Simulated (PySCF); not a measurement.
# C3H4O2SSi: what the fields show

The calculation's input:

```
{"job": {"kind": "uv", "xc": "B3LYP", "basis": "def2-SVPD", "nstates": 8, "ntriplets": 3}, "charge": 0, "multiplicity": 1}
O     -3.152364    -0.386397    -0.372639
C     -2.105017    -0.378254     0.215634
Si    -0.543284     0.530734    -0.421167
C      1.091579    -0.466426    -0.554785
C      1.472472     0.346482     0.649117
S      2.822262     0.401223     1.511537
O      0.368965     1.090756     0.898187
H     -2.014322    -0.915155     1.185157
H     -0.766802     1.602751    -1.372668
H      1.740101    -0.286564    -1.408892
H      1.091834    -1.536480    -0.355444
```

Run with:

```sh
OMP_NUM_THREADS=1 python probes_run.py task.json out
```

Geometry: GFN2-xTB.

Theory: B3LYP/def2-SVPD, SCF density, gas phase in PySCF.

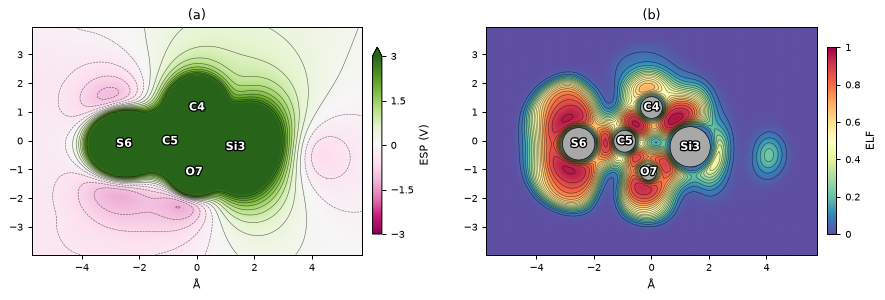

Figure 1. (a) electrostatic potential; (b) ELF on the plane of atoms C4, C5 and S6. Grey discs cover the atomic cores in the ELF map.

Describe what can be read from this map.

- The plane passes through Si, C, S and O nuclei.
- C–C (1.50 Å): the ELF peaks at about 0.95 between the atoms (localised, covalent bonding).
- C–S (1.60 Å): the ELF peaks at about 0.90 between the atoms, as expected for localised, covalent bonding.
- Si–O (1.70 Å): the ELF peaks at about 0.90 between the atoms: a shared but strongly polarised pair.
- C–Si (1.92 Å): the ELF peaks at about 0.95 between the atoms, as expected for a shared electron pair.
- C–O (1.35 Å): the ELF peaks at about 0.90 between the atoms, as expected for a polar covalent bond.
- The ELF also peaks beside O7 and S6, away from the bonds: lone-pair regions.
- In this plane, outside the dense part of the molecule, the potential is most negative (−1.3 V) near O7.

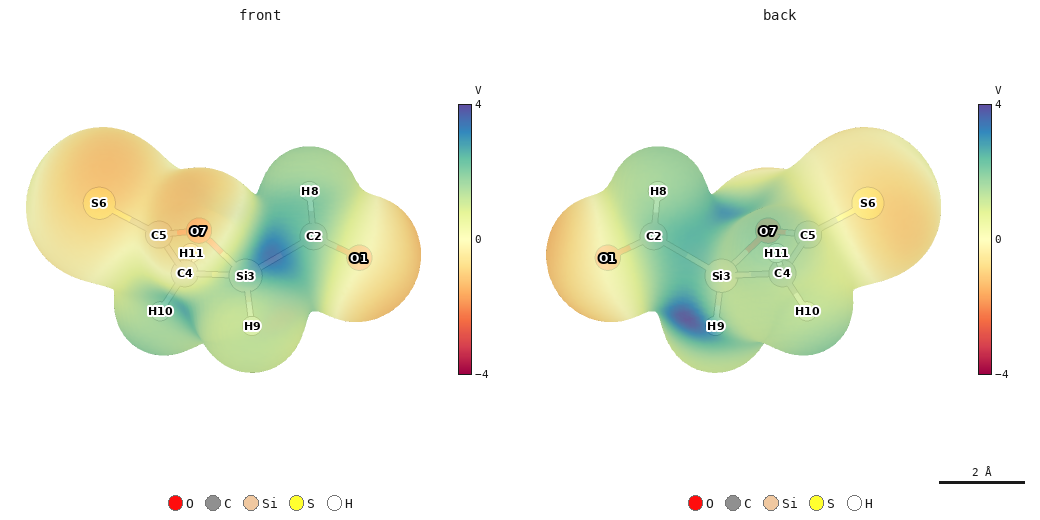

Figure 2. The electrostatic potential painted on the density surface at 0.004 e/bohr³, seen from the front and from behind; red is negative and blue positive.

Where is the surface potential most negative and most positive?

The most negative region (about −1.2 V, or −28 kcal/mol for a unit charge) lies over O1, S6 and O7, the most positive (about +3.7 V, or +85 kcal/mol for a unit charge) over Si3.

Timing: the TDDFT B3LYP/def2-SVPD run behind this (11 atoms in its input) took 84 s of wall time on one thread of Intel Xeon at 2.5 GHz, with a peak memory of 0.75 GiB. The host was shared with other jobs.
